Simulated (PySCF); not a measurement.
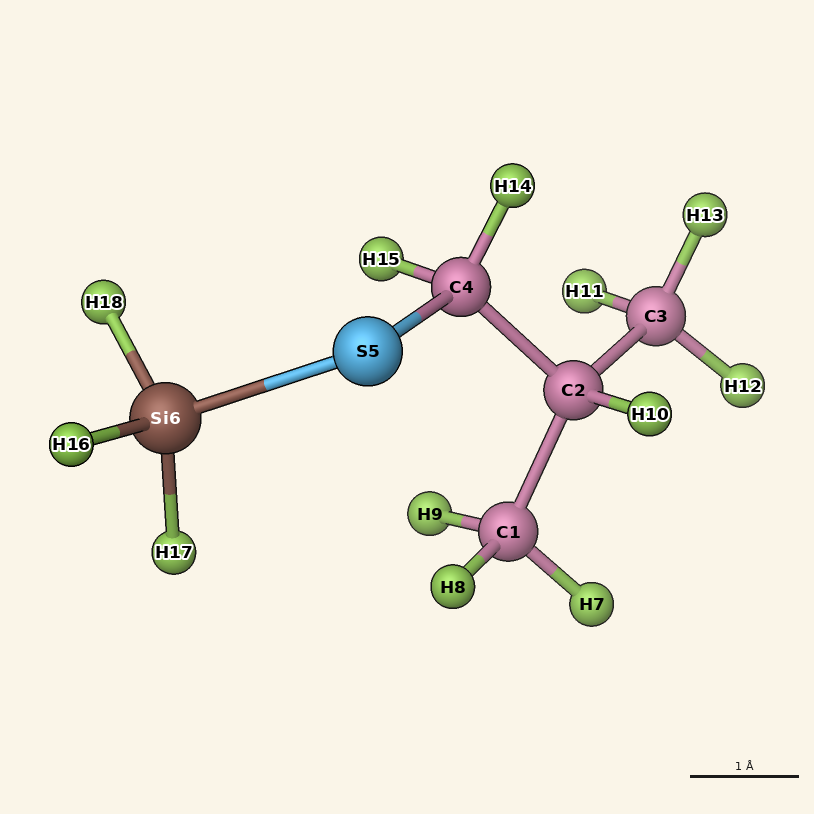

The atoms are numbered. The geometry was computed by an optimisation with PBE0-D3(BJ)/def2-SVP. No frequency run is at hand to confirm it as a minimum.

Estimate the angles C1–C2–C3, C2–C1–H8, C2–C3–H12, C2–C4–S5, C2–C4–H14, C3–C2–H10, C4–C2–H10, S5–C4–H14, S5–C4–H15, S5–Si6–H16, S5–Si6–H17, S5–Si6–H18.

```json
{"angle": "C1–C2–C3", "degrees": "111.5"}
{"angle": "C2–C1–H8", "degrees": "111.1"}
{"angle": "C2–C3–H12", "degrees": "111.0"}
{"angle": "C2–C4–S5", "degrees": "114.7"}
{"angle": "C2–C4–H14", "degrees": "110.0"}
{"angle": "C3–C2–H10", "degrees": "108.2"}
{"angle": "C4–C2–H10", "degrees": "107.1"}
{"angle": "S5–C4–H14", "degrees": "105.0"}
{"angle": "S5–C4–H15", "degrees": "109.5"}
{"angle": "S5–Si6–H16", "degrees": "105.6"}
{"angle": "S5–Si6–H17", "degrees": "113.7"}
{"angle": "S5–Si6–H18", "degrees": "110.1"}
```

Time and hardware: the PBE0-D3(BJ)/def2-SVP geometry optimisation behind this (18 atoms in its input) took 1.8 min on one thread (processor not recorded).
